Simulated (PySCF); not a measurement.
**C7H4ClN (SMILES N#Cc1ccccc1Cl): density, localisation and related maps**

Input file:

```
{"job": {"kind": "nmr", "xc": "PBE0", "basis": "pcSseg-1", "pop": false}, "charge": 0, "multiplicity": 1}
N      2.865000     1.413100     0.373500
C      1.904700     0.857700     0.293500
C      0.653000     0.268400     0.269400
C     -0.438500     1.029500     0.470100
C     -1.732300     0.623400     0.270900
C     -1.975900    -0.712500    -0.130000
C     -0.858700    -1.556500    -0.294700
C      0.465900    -1.067300    -0.049500
Cl     1.761300    -2.261000    -0.461100
H     -0.289400     2.103100     0.640300
H     -2.601000     1.312800     0.389800
H     -3.015600    -1.052300    -0.431700
H     -1.044500    -2.575300    -0.645300
```

Run with:

```sh
OMP_NUM_THREADS=1 python probes_run.py task.json out
```

Geometry: GFN2-xTB, MD frame at 250 fs, 400 K.

The calculation used PBE0/pcSseg-1, SCF density, gas phase, non-relativistic (PySCF 2.14.0).

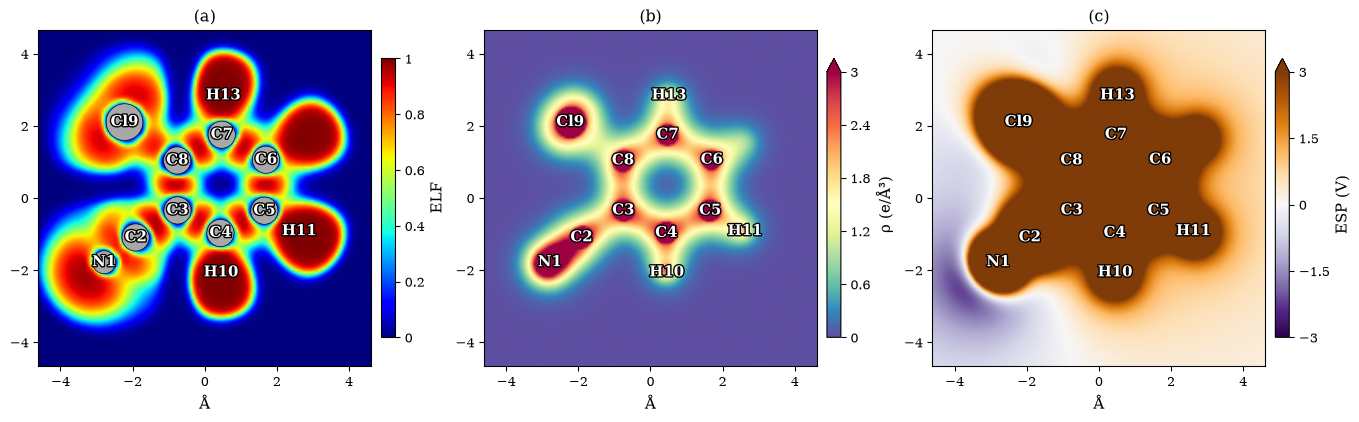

Figure 1. (a) electron localisation function; (b) electron density; (c) electrostatic potential on the plane of atoms C4, C3 and C8. Grey discs cover the atomic cores in the ELF map.

Q: What does the map show?

A: The plane passes through N, C, Cl and H nuclei.
C–N (1.11 Å): ρ is about 3.8 e/Å³ halfway; the ELF peaks at about 0.85 between the atoms (a multiple bond).
C–C (1.35 Å): ρ at the midpoint is about 2.3 e/Å³; the ELF peaks at about 0.95 between the atoms, as expected for localised, covalent bonding.
C–Cl (1.81 Å): ρ is about 1.3 e/Å³ halfway; the ELF peaks at about 0.90 between the atoms (a covalent bond).
C–H (1.09 Å): ρ is about 2 e/Å³ halfway; the ELF climbs to about 1 towards the hydrogen, as it does in any bond to H (an ordinary covalent bond to hydrogen).
C–C (1.39 Å): ρ at the midpoint is about 2.1 e/Å³; the ELF peaks at about 0.95 between the atoms: a covalent bond.
The ELF also peaks beside N1 and Cl9, away from the bonds: lone-pair regions.
In this plane, outside the dense part of the molecule, the potential is most negative (−2.2 V) near N1.

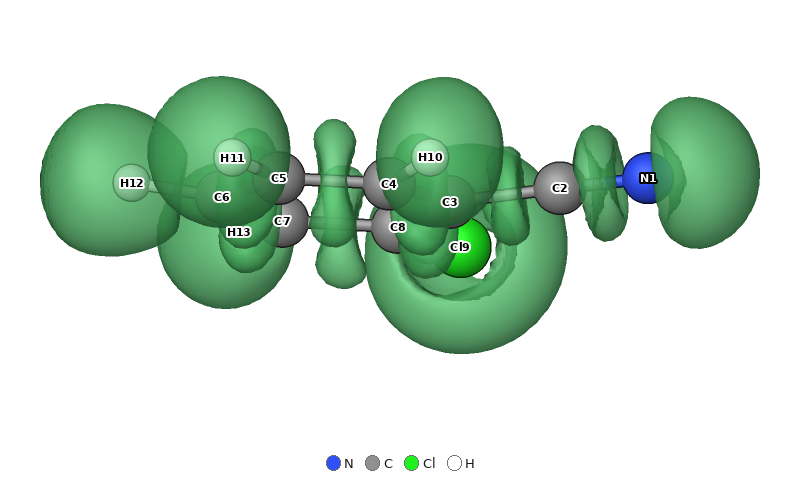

Figure 2. Isosurface of the electron localisation function at 0.8 (green), seen from one side. Only the valence region is drawn (cores and ρ < 0.01 e/Å³ removed).

Q: Describe the localisation domains.

A: The ELF exceeds this value in seven regions between bonded C–C atoms (shared pairs), one region between bonded C–Cl atoms (shared pairs), one region between bonded C–N atoms (shared pairs), four regions around hydrogen nuclei, one ring or bowl of non-bonding electrons around Cl and one lobe on N, pointing away from the bonds (lone pairs).

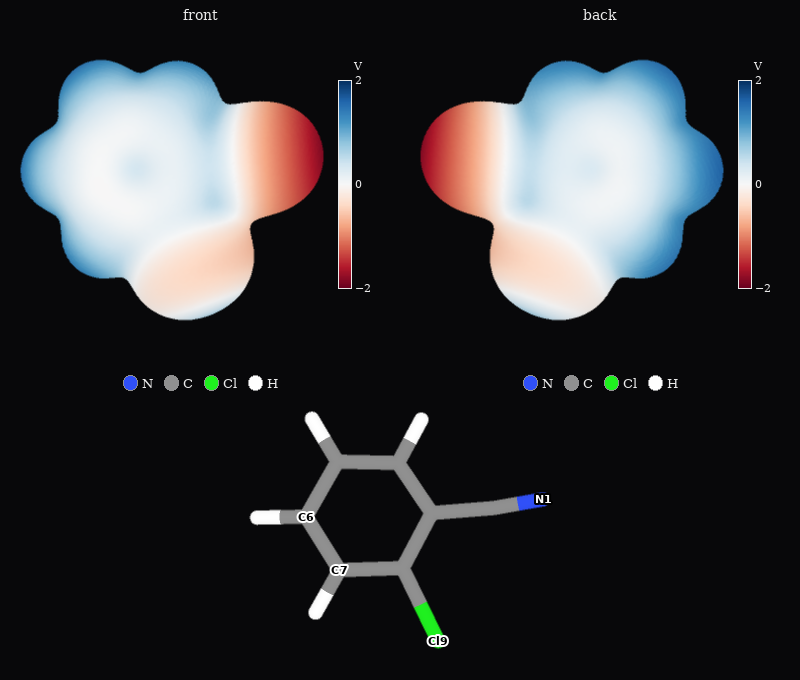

Figure 3. The electrostatic potential painted on the density surface at 0.002 e/bohr³, seen from the front and from behind; the colour scale runs from red (negative) to blue (positive). The bare structure is drawn below in the same view.

Q: Describe the electrostatic potential map.

A: The most negative region (about −1.8 V) lies over N1, the most positive (about +1.5 V) over H11 and H12. Cl9 shows a σ-hole: about +0.7 V at the tip opposite its bond, against about −0.3 V on its flanks. N1 is a likely acceptor of a hydrogen bond.

The PBE0/pcSseg-1 NMR shielding run behind this (13 atoms in its input) needed 69 s of wall time on one thread of AMD EPYC, with a peak memory of 0.81 GiB. The host was shared with other jobs, which can slow a run.
